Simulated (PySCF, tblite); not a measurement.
# CH₆OSi: metal-cation adducts, NMR shifts, part 2 of 4

tblite 0.8.0 and PySCF 2.14.0. Atoms count from 0.

## Step 8: Vibrational analysis with GFN2-xTB

The job: settings as JSON, then the geometry in Å.

```
{"job": {"kind": "ir", "xc": "GFN2-xTB", "basis": "xTB"}, "charge": 1, "multiplicity": 1}
C      1.327626    -0.165300     0.047341
O      0.125402    -0.346693    -0.710007
Si    -1.382888     0.275647    -0.069117
H      2.155743     0.038857    -0.627207
H      1.193516     0.684562     0.713814
H      1.541869    -1.053187     0.640001
H     -1.705776    -0.538691     1.096295
H     -2.140749    -0.004319    -1.283309
H     -1.062916     1.665090     0.233120
Au     0.167646    -1.755044    -2.263846
```

Log:

```text
mode    cm-1     km/mol
  1      76.1      2.31
  2     119.2      0.91
  3     132.1      1.24
  4     204.5      5.72
  5     215.3      7.14
  6     339.0     18.11
  7     506.7     48.41
  8     531.3     35.84
  9     599.6    204.31
 10     702.8    219.25
 11     748.3    158.73
 12     795.9    169.14
 13     991.4     70.14
 14    1095.5      3.38
 15    1129.2      8.86
 16    1403.6     10.19
 17    1443.4     14.16
 18    1457.8     13.45
 19    2293.1     70.86
 20    2312.2    188.78
 21    2318.8    172.95
 22    3013.4      2.93
 23    3018.8      0.23
 24    3033.8      0.71
ZPE 170.359  H(298)-E 192.331  G(298)-E 82.845 kJ/mol  S 367.22 J/(mol K)
```

The strongest bands and the atoms that carry them (share of the mass-weighted mode):

| cm⁻¹ | km/mol | atoms |
| --- | --- | --- |
| 600 | 204.3 | O1 48 %, H7 22 %, Si2 15 % |
| 703 | 219.2 | H7 58 %, H8 25 % |
| 748 | 158.7 | H6 53 %, H8 39 % |
| 796 | 169.1 | H8 33 %, H7 31 %, H6 29 % |
| 991 | 70.1 | O1 49 %, C0 44 % |
| 2293 | 70.9 | H7 80 %, H8 15 % |
| 2312 | 188.8 | H6 84 %, H8 12 % |
| 2319 | 172.9 | H8 70 %, H7 17 % |

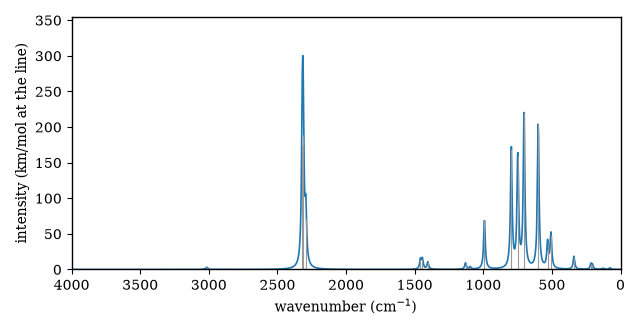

The infrared spectrum from these modes, unscaled. Lines are broadened to a width of 14 cm⁻¹ (Lorentzian).

## Step 9: Relaxing the molecule at PBE0-D3(BJ)/def2-SVP

This step treats CH6AuOSi+, `CO[SiH3].[Au+]`.

The job, as its differences from that of step 8:

```diff
@@ -1,2 +1,2 @@
-{"job": {"kind": "ir", "xc": "GFN2-xTB", "basis": "xTB"}, "charge": 1, "multiplicity": 1}
+{"job": {"xc": "PBE0", "basis": "def2-SVP", "d3": "d3bj", "grid": 1, "kind": "geom"}, "charge": 1, "multiplicity": 1}
 C      1.327626    -0.165300     0.047341
```

Log:

```text
step   0  E = -541.44442753  max force = 0.013167
step   1  E = -541.44708942  max force = 0.005598
step   2  E = -541.44743885  max force = 0.004066
step   3  E = -541.44751329  max force = 0.000565
step   4  E = -541.44751578  max force = 0.000134
optimisation converged
```

Run time: 21 s. Hardware: 1 thread of Arm Neoverse V2, shared host.

Step by step:

| step | energy from step 0 (eV) | largest force component (eV/Å) |
| --- | --- | --- |
| 0 | 0.0000 | 0.6771 |
| 1 | -0.0724 | 0.2879 |
| 2 | -0.0819 | 0.2091 |
| 3 | -0.0840 | 0.0291 |
| 4 | -0.0840 | 0.0069 |

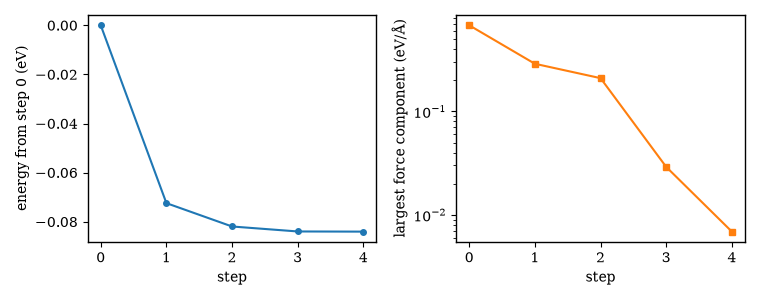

Energy and largest force along the relaxation.

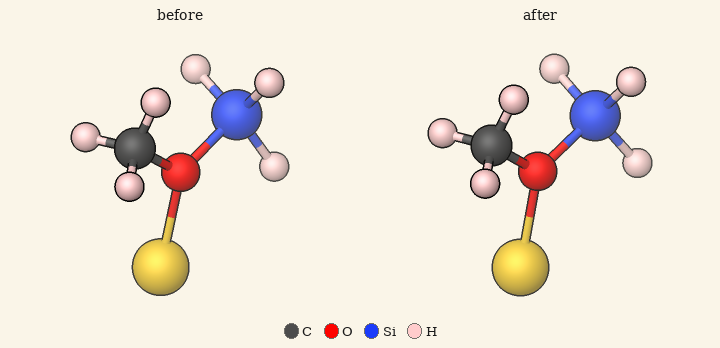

Before and after, at one scale.

Distances of close pairs at the start and the end, largest changes first:

| bond | before (Å) | after (Å) | change (Å) |
| --- | --- | --- | --- |
| Si2–H6 | 1.458 | 1.483 | +0.025 |
| Si2–H8 | 1.457 | 1.482 | +0.025 |
| Si2–H7 | 1.458 | 1.482 | +0.024 |
| C0–H4 | 1.088 | 1.101 | +0.013 |
| C0–O1 | 1.432 | 1.445 | +0.012 |
| C0–H5 | 1.089 | 1.099 | +0.010 |
| C0–H3 | 1.087 | 1.097 | +0.010 |
| O1–Si2 | 1.753 | 1.760 | +0.007 |

The next job starts from the end point, and lists it.

| at the end point | value |
| --- | --- |
| point group (found at 0.08 Å tolerance) | C1 |
| rotational constants (GHz, main isotopes) | 5.825, 1.315, 1.096 |

## Step 10: Harmonic vibrations (CH₆AuOSi+): PBE0-D3(BJ)/def2-SVP

The job: settings as JSON, then the geometry in Å.

```
{"job": {"xc": "PBE0", "basis": "def2-SVP", "d3": "d3bj", "grid": 2, "kind": "hessian"}, "charge": 1, "multiplicity": 1}
C      1.358980    -0.174990     0.084974
O      0.168145    -0.356541    -0.712448
Si    -1.373423     0.251147    -0.118432
H      2.207112     0.026315    -0.581000
H      1.207737     0.697500     0.738974
H      1.545466    -1.069769     0.694869
H     -1.722640    -0.564485     1.070324
H     -2.263005     0.018144    -1.281255
H     -1.126560     1.678005     0.198173
Au     0.217837    -1.703481    -2.312928
```

Log:

```text
coarse grid: 40544 points
cycle   1  E = -539.3197480744  dE = -9.330e+00  |g| = 2.089e+00  |ddm| = 1.015e+01
cycle   2  E = -503.2922453687  dE =  3.603e+01  |g| = 7.221e+00  |ddm| = 1.881e+01
cycle   3  E = -541.2814203668  dE = -3.799e+01  |g| = 8.369e-01  |ddm| = 1.775e+01
cycle   4  E = -541.2889458959  dE = -7.526e-03  |g| = 8.684e-01  |ddm| = 1.508e+00
cycle   5  E = -541.4436121341  dE = -1.547e-01  |g| = 9.132e-02  |ddm| = 6.524e-01
cycle   6  E = -541.4469408345  dE = -3.329e-03  |g| = 4.407e-02  |ddm| = 1.721e-01
cycle   7  E = -541.4474873931  dE = -5.466e-04  |g| = 1.012e-02  |ddm| = 6.456e-02
cycle   8  E = -541.4475141712  dE = -2.678e-05  |g| = 2.660e-03  |ddm| = 1.390e-02
cycle   9  E = -541.4475156793  dE = -1.508e-06  |g| = 5.247e-04  |ddm| = 2.958e-03
final grid: 82168 points
cycle  10  E = -541.4475071299  dE = -7.639e-08  |g| = 4.471e-04  |ddm| = 1.416e-03
cycle  11  E = -541.4475071315  dE = -1.611e-09  |g| = 4.471e-04  |ddm| = 7.994e-04
cycle  12  E = -541.4475071745  dE = -4.298e-08  |g| = 9.432e-05  |ddm| = 4.166e-04
cycle  13  E = -541.4475071763  dE = -1.813e-09  |g| = 1.866e-05  |ddm| = 9.493e-05
cycle  14  E = -541.4475071764  dE = -1.049e-10  |g| = 7.119e-06  |ddm| = 3.395e-05
cycle  15  E = -541.4475071765  dE = -2.228e-11  |g| = 1.842e-06  |ddm| = 1.992e-05
converged SCF energy = -541.4475071765

mode    cm-1
  1      60.1
  2     105.2
  3     128.5
  4     167.7
  5     206.5
  6     361.3
  7     659.5
  8     680.2
  9     733.9
 10     916.7
 11     930.7
 12     940.4
 13    1050.5
 14    1161.9
 15    1206.0
 16    1454.0
 17    1461.0
 18    1474.1
 19    2282.4
 20    2311.0
 21    2316.0
 22    3068.1
 23    3180.7
 24    3208.8
ZPE 179.829  H(298)-E 201.067  G(298)-E 92.203 kJ/mol  S 365.13 J/(mol K)
```

It took 2 min on 1 thread of Arm Neoverse V2, shared host; peak memory 1.6 GiB.

Zero-point energy 179.83 kJ/mol (xTB gave 170.36).

## Step 11: Single point (CH₆AuOSi+): wB97X-D3(BJ)/def2-TZVP

Geometry: PBE0-D3(BJ)/def2-SVP.

The job, as its differences from that of step 10:

```diff
@@ -1,2 +1,2 @@
-{"job": {"xc": "PBE0", "basis": "def2-SVP", "d3": "d3bj", "grid": 2, "kind": "hessian"}, "charge": 1, "multiplicity": 1}
+{"job": {"kind": "sp", "xc": "wB97X", "basis": "def2-TZVP", "d3": "d3bj", "grid": 2}, "charge": 1, "multiplicity": 1}
 C      1.358980    -0.174990     0.084974
```

Log:

```text
coarse grid: 40544 points
cycle   1  E = -540.1308602766  dE = -1.279e+01  |g| = 2.332e+00  |ddm| = 8.646e+00
cycle   2  E = -505.5089745925  dE =  3.462e+01  |g| = 6.725e+00  |ddm| = 1.309e+01
cycle   3  E = -540.8848136303  dE = -3.538e+01  |g| = 1.271e+00  |ddm| = 1.274e+01
cycle   4  E = -541.8459018320  dE = -9.611e-01  |g| = 1.011e+00  |ddm| = 3.907e+00
cycle   5  E = -542.0145562698  dE = -1.687e-01  |g| = 3.346e-01  |ddm| = 5.101e-01
cycle   6  E = -542.0420998233  dE = -2.754e-02  |g| = 2.294e-01  |ddm| = 2.312e-01
cycle   7  E = -542.0561832360  dE = -1.408e-02  |g| = 8.411e-02  |ddm| = 1.891e-01
cycle   8  E = -542.0590075654  dE = -2.824e-03  |g| = 1.210e-02  |ddm| = 1.171e-01
cycle   9  E = -542.0590782775  dE = -7.071e-05  |g| = 3.792e-03  |ddm| = 1.890e-02
cycle  10  E = -542.0590861868  dE = -7.909e-06  |g| = 1.365e-03  |ddm| = 7.253e-03
final grid: 82168 points
cycle  11  E = -542.0590728809  dE = -1.191e-06  |g| = 9.148e-04  |ddm| = 3.246e-03
cycle  12  E = -542.0590732089  dE = -3.281e-07  |g| = 8.977e-04  |ddm| = 1.735e-03
cycle  13  E = -542.0590733813  dE = -1.723e-07  |g| = 2.435e-04  |ddm| = 7.266e-04
cycle  14  E = -542.0590734582  dE = -7.694e-08  |g| = 1.628e-04  |ddm| = 7.905e-04
cycle  15  E = -542.0590734991  dE = -4.090e-08  |g| = 3.923e-05  |ddm| = 9.447e-04
cycle  16  E = -542.0590735008  dE = -1.698e-09  |g| = 1.650e-05  |ddm| = 1.540e-04
converged SCF energy = -542.0590735008
```

Wall time 8 s (1 thread of Arm Neoverse V2, shared host); peak memory 0.78 GiB.

## Step 12: Relaxing the molecule with GFN2-xTB

This step treats CH6KOSi+, `CO[SiH3].[K+]`.

The job: settings as JSON, then the geometry in Å.

```
{"job": {"kind": "relax", "xc": "GFN2-xTB", "basis": "xTB"}, "charge": 1, "multiplicity": 1}
C      1.376500    -0.193200     0.089900
O      0.169300    -0.330100    -0.663400
Si    -1.299200     0.136700    -0.098800
H      2.198500    -0.560400    -0.520400
H      1.569000     0.869200     0.341500
H      1.321000    -0.749600     1.039500
H     -1.687000    -0.562400     1.151400
H     -2.272200    -0.181500    -1.175800
H     -1.328100     1.610200     0.170400
K      0.172000    -1.535500    -3.194800
```

Log:

```text
step      E/eV     max force
  0    -296.06733    1.476
  1    -296.10821    0.664
  2    -296.12909    0.502
  3    -296.14002    0.460
  4    -296.16560    0.481
  5    -296.18038    0.343
  6    -296.19199    0.386
  7    -296.20066    0.268
  8    -296.20582    0.217
  9    -296.20853    0.201
 10    -296.21095    0.133
 11    -296.21316    0.196
 12    -296.21511    0.189
 13    -296.21670    0.114
 14    -296.21810    0.120
 15    -296.21973    0.168
 16    -296.22178    0.181
 17    -296.22374    0.156
 18    -296.22530    0.111
 19    -296.22673    0.120
 20    -296.22836    0.183
 21    -296.23040    0.204
 22    -296.23270    0.160
 23    -296.23479    0.149
 24    -296.23630    0.124
 25    -296.23747    0.119
 26    -296.23834    0.091
 27    -296.23872    0.068
 28    -296.23890    0.052
 29    -296.23903    0.054
 30    -296.23917    0.057
 31    -296.23931    0.036
 32    -296.23941    0.027
 33    -296.23948    0.023
 34    -296.23955    0.035
 35    -296.23963    0.037
 36    -296.23972    0.029
 37    -296.23982    0.031
 38    -296.23994    0.037
 39    -296.24010    0.047
 40    -296.24030    0.046
 41    -296.24047    0.035
 42    -296.24054    0.018
 43    -296.24056    0.010
 44    -296.24057    0.010
 45    -296.24058    0.010
 46    -296.24060    0.016
 47    -296.24063    0.020
 48    -296.24067    0.021
 49    -296.24070    0.022
 50    -296.24075    0.028
 51    -296.24080    0.025
 52    -296.24084    0.014
 53    -296.24085    0.009
```

Along the way: (not every step is listed)

| step | energy from step 0 (eV) | largest force (eV/Å) |
| --- | --- | --- |
| 0 | 0.0000 | 1.4761 |
| 1 | -0.0409 | 0.6638 |
| 2 | -0.0618 | 0.5018 |
| 3 | -0.0727 | 0.4601 |
| 4 | -0.0983 | 0.4813 |
| 5 | -0.1130 | 0.3434 |
| 6 | -0.1247 | 0.3857 |
| 7 | -0.1333 | 0.2678 |
| 8 | -0.1385 | 0.2174 |
| 12 | -0.1478 | 0.1889 |
| 16 | -0.1544 | 0.1810 |
| 20 | -0.1610 | 0.1825 |
| 24 | -0.1690 | 0.1240 |
| 28 | -0.1716 | 0.0516 |
| 32 | -0.1721 | 0.0274 |
| 36 | -0.1724 | 0.0285 |
| 40 | -0.1730 | 0.0457 |
| 44 | -0.1732 | 0.0102 |
| 48 | -0.1733 | 0.0208 |
| 49 | -0.1734 | 0.0223 |
| 50 | -0.1734 | 0.0280 |
| 51 | -0.1735 | 0.0248 |
| 52 | -0.1735 | 0.0137 |
| 53 | -0.1735 | 0.0088 |

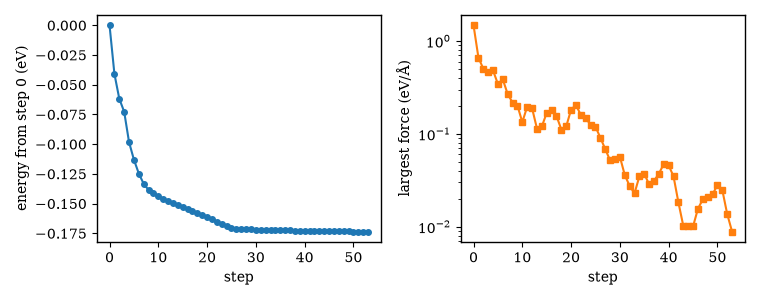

Energy and largest force along the relaxation.

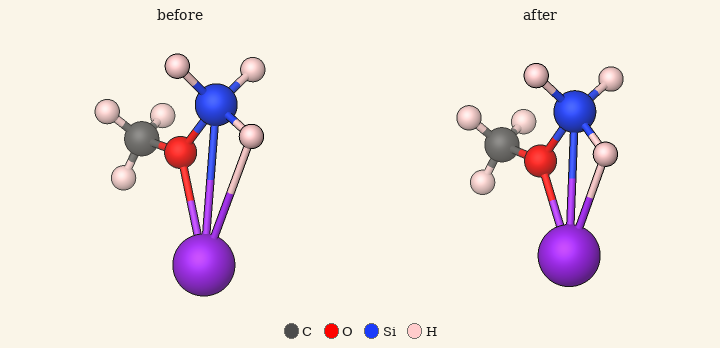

The geometry before (left) and after (right).

Distances of close pairs at the start and the end, largest changes first:

| bond | before (Å) | after (Å) | change (Å) |
| --- | --- | --- | --- |
| H7–K9 | 3.447 | 2.689 | -0.758 |
| Si2–K9 | 3.814 | 3.415 | -0.399 |
| O1–K9 | 2.804 | 2.484 | -0.320 |
| Si2–H8 | 1.498 | 1.455 | -0.043 |
| Si2–H6 | 1.484 | 1.455 | -0.029 |
| C0–H4 | 1.109 | 1.090 | -0.019 |
| Si2–H7 | 1.486 | 1.501 | +0.015 |
| C0–H5 | 1.102 | 1.090 | -0.012 |

The end geometry stands in the next job.

## Step 13: Infrared spectrum with GFN2-xTB

The job: settings as JSON, then the geometry in Å.

```
{"job": {"kind": "ir", "xc": "GFN2-xTB", "basis": "xTB"}, "charge": 1, "multiplicity": 1}
C      1.354605    -0.185741     0.092814
O      0.185907    -0.362270    -0.695219
Si    -1.271518     0.142166    -0.100627
H      2.219394    -0.551442    -0.458819
H      1.500767     0.869004     0.325936
H      1.270443    -0.739410     1.028121
H     -1.621831    -0.588892     1.107759
H     -2.003634    -0.303834    -1.332128
H     -1.283180     1.580517     0.121196
K     -0.131138    -1.356573    -2.949494
```

Log:

```text
mode    cm-1     km/mol
  1      62.0      6.20
  2      69.9      5.64
  3      75.4     10.38
  4     123.5      6.38
  5     194.7      1.46
  6     265.3      3.20
  7     544.8     44.75
  8     625.4    155.78
  9     694.1    260.67
 10     735.3    174.18
 11     798.3    143.70
 12     809.6    259.20
 13    1072.8    148.15
 14    1120.3      1.73
 15    1135.3     11.80
 16    1424.3      3.76
 17    1474.2     11.25
 18    1482.8      8.64
 19    1920.7    578.37
 20    2317.2    323.03
 21    2343.8    121.23
 22    2987.3     16.43
 23    2992.3     15.49
 24    3001.9     14.71
ZPE 169.099  H(298)-E 191.909  G(298)-E 84.522 kJ/mol  S 360.17 J/(mol K)
```

Which atoms move in the most intense modes:

| cm⁻¹ | km/mol | atoms |
| --- | --- | --- |
| 625 | 155.8 | H7 38 %, Si2 17 %, H6 16 %, H8 16 % |
| 694 | 260.7 | H7 59 %, H6 17 %, H8 16 % |
| 735 | 174.2 | O1 44 %, Si2 29 % |
| 798 | 143.7 | H8 47 %, H6 47 % |
| 810 | 259.2 | H7 50 %, H6 21 %, H8 20 % |
| 1073 | 148.2 | O1 56 %, C0 39 % |
| 1921 | 578.4 | H7 97 % |
| 2317 | 323.0 | H8 52 %, H6 43 % |

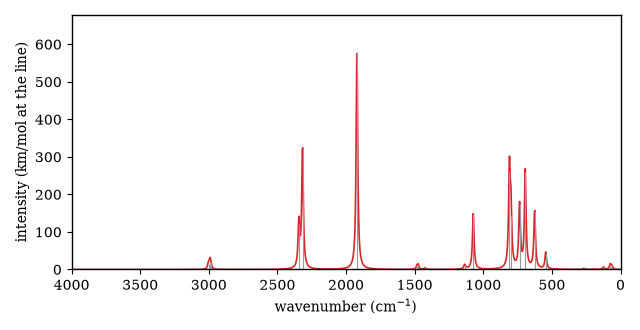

The infrared spectrum from these modes, unscaled. Lines are broadened to a width of 14 cm⁻¹ (Lorentzian).

## Step 14: Geometry optimisation at PBE0-D3(BJ)/def2-SVP

This step treats CH₆KOSi+, `CO[SiH3].[K+]`.

The job, as its differences from that of step 13:

```diff
@@ -1,2 +1,2 @@
-{"job": {"kind": "ir", "xc": "GFN2-xTB", "basis": "xTB"}, "charge": 1, "multiplicity": 1}
+{"job": {"xc": "PBE0", "basis": "def2-SVP", "d3": "d3bj", "grid": 1, "kind": "geom"}, "charge": 1, "multiplicity": 1}
 C      1.354605    -0.185741     0.092814
```

Log:

```text
step   0  E = -1005.53711236  max force = 0.028080
step   1  E = -1005.54215803  max force = 0.007921
step   2  E = -1005.54298095  max force = 0.002992
step   3  E = -1005.54282937  max force = 0.007170
step   4  E = -1005.54333465  max force = 0.000496
step   5  E = -1005.54335215  max force = 0.000108
step   6  E = -1005.54335521  max force = 0.000078
optimisation converged
```

Run time: 17 s. Hardware: 1 thread of Arm Neoverse V2, shared host.

The steps of the relaxation: (the energy doesn't fall at every step)

| step | energy from step 0 (eV) | largest force component (eV/Å) |
| --- | --- | --- |
| 0 | 0.0000 | 1.4439 |
| 1 | -0.1373 | 0.4073 |
| 2 | -0.1597 | 0.1539 |
| 3 | -0.1556 | 0.3687 |
| 4 | -0.1693 | 0.0255 |
| 5 | -0.1698 | 0.0056 |
| 6 | -0.1699 | 0.0040 |

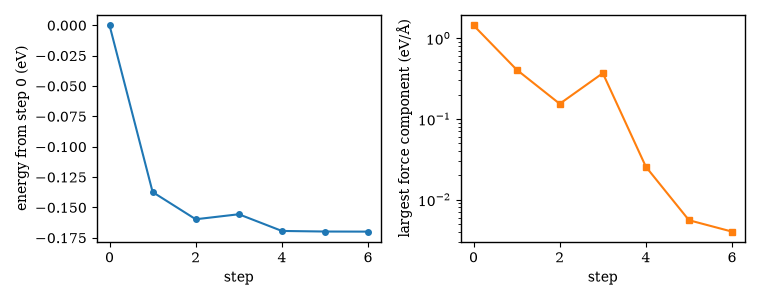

Energy and force, step by step.

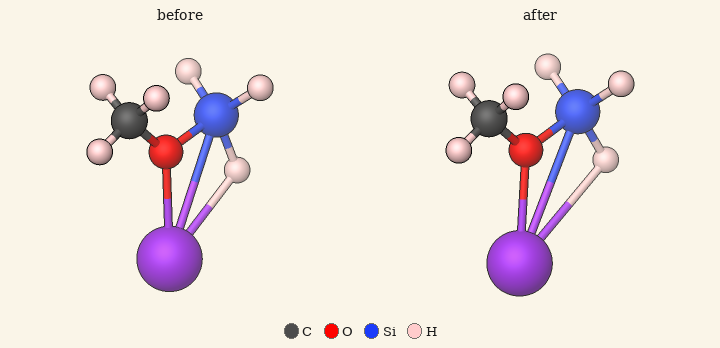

Before and after, at one scale.

Distances of close pairs at the start and the end, largest changes first:

| bond | before (Å) | after (Å) | change (Å) |
| --- | --- | --- | --- |
| H7–K9 | 2.689 | 3.295 | +0.606 |
| Si2–K9 | 3.415 | 3.687 | +0.272 |
| O1–K9 | 2.484 | 2.583 | +0.099 |
| O1–Si2 | 1.653 | 1.704 | +0.051 |
| Si2–H6 | 1.455 | 1.487 | +0.032 |
| Si2–H8 | 1.455 | 1.487 | +0.032 |
| C0–H4 | 1.090 | 1.103 | +0.012 |
| C0–H5 | 1.090 | 1.102 | +0.012 |

The end geometry stands in the next job.

| at the end point | value |
| --- | --- |
| point group (found at 0.08 Å tolerance) | Cs |
| rotational constants (GHz, main isotopes) | 5.850, 1.883, 1.463 |

(Part 2 of 4 ends here.)
